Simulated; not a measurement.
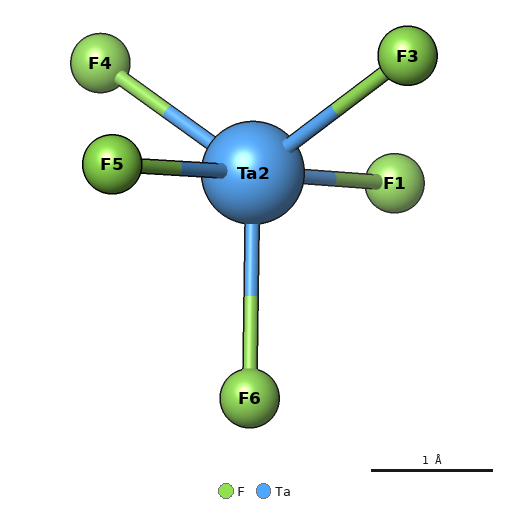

The view is orthographic, and the bar gives the scale. The species is neutral and a spin singlet. Computed geometry: PBE-D4/def2-SVP optimisation. No frequency run is at hand to confirm it as a minimum.

Give an XYZ file in the frame of the picture: x to the right, y up, z towards the viewer, origin at the mean of the atomic positions.

```xyz
6
TaF5
F    1.17  -0.09  -1.49
Ta   0.00   0.00   0.00
F    1.28   0.97   0.95
F   -1.26   0.91  -1.04
F   -1.16   0.07   1.50
F   -0.03  -1.87   0.08
```

Cost: a run of the calculation behind this (6 atoms in its input) took 18 s (wall time) on 4 threads of Intel Xeon Platinum 8488C. The host was shared, so the time is rough. The program was a development build.
